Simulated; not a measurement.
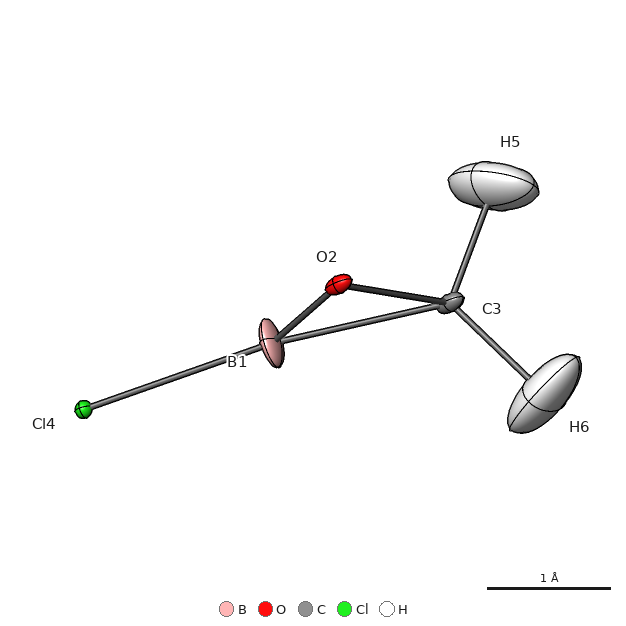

Displacement ellipsoids at the 50 % level, enlarged 1.5 times, from the internal vibrations of the free molecule (harmonic, no overall translation or rotation; no half-axis is drawn under 0.075 Å). Vibrations computed with RKS PBE0-D4/def2-TZVP. Temperature: 600 K.

Which atom moves most?

H5, H6, with U_eq = 0.0193 Å².

Does H6 move more along its bond or across it?

Across it: the root-mean-square amplitude is 0.077 Å along the bond and up to 0.192 Å across, since bending and torsion are softer than stretching.

List U_eq and the three principal root-mean-square amplitudes for each kind of atom.

```
  atom  U_eq (Å²)   rms amplitudes (Å)
    B1     0.0049  0.034, 0.072, 0.091
    O2     0.0015  0.014, 0.032, 0.057
    C3     0.0019  0.024, 0.037, 0.061
   Cl4    0.00047  0.014, 0.020, 0.028
H5, H6     0.0193  0.077, 0.123, 0.192
```

The PBE0-D4/def2-TZVP vibrational analysis behind this (6 atoms in its input) needed 16 s of wall time on 4 threads (processor not recorded). The program was a development build.
